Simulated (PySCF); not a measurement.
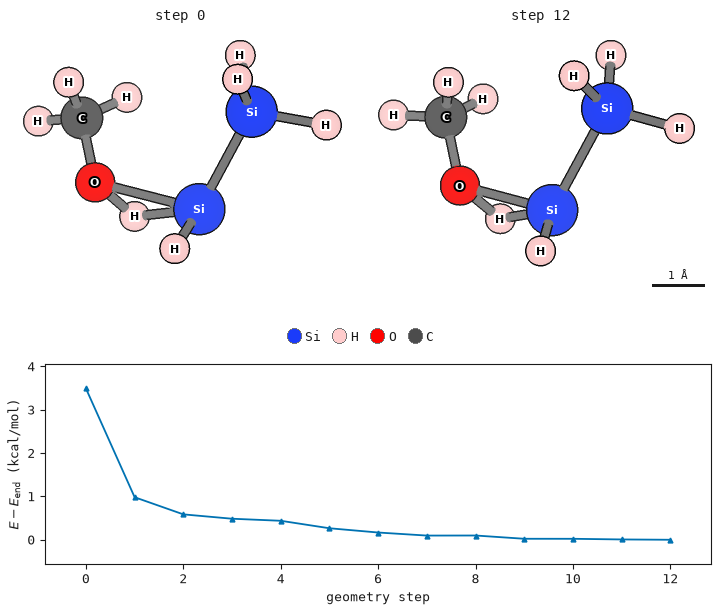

First and last geometry of a relaxation of CH8OSi2 (coarse preliminary run), with the history of the run. The picture is a ball-and-stick view, seen at a tilt.

The reaction that was planned forms Si1–H3, Si1–O4 and breaks H3–O4 (atoms numbered from 1 in input order).

Level of theory: RKS PBE0-D4/def2-SVP, partitioned rational-function steps on a Bofill-updated Hessian (PySCF 2.14.0). 

### Read the history and describe the run.

It converged. After 12 geometry steps the energy has fallen by 3.49 kcal/mol. An H atom moves most after the best rigid fit: 0.50 Å. By element the largest moves are H 0.50 Å, Si 0.15 Å, C 0.13 Å, O 0.12 Å. Among the contacts that change: O–Si 2.139 → 1.908 Å, H–O 1.193 → 1.283 Å, Si–Si 2.285 → 2.359 Å, H–Si 1.693 → 1.627 Å. Bond angles that change, for instance: H–Si–H 104.4° → 120.6°, Si–H–O 94.1° → 81.0°, O–Si–H 90.2° → 101.8°. The run took 3.6 min on 4 threads of Intel Xeon @ 2.50GHz, on a shared host.

| step | E − E(0), kcal/mol |
| --- | --- |
| 0 | 0.00 |
| 1 | -2.51 |
| 2 | -2.91 |
| 3 | -3.01 |
| 4 | -3.05 |
| 5 | -3.23 |
| 6 | -3.32 |
| 7 | -3.40 |
| 8 | -3.39 |
| 9 | -3.47 |
| 10 | -3.47 |
| 11 | -3.48 |
| 12 | -3.49 |
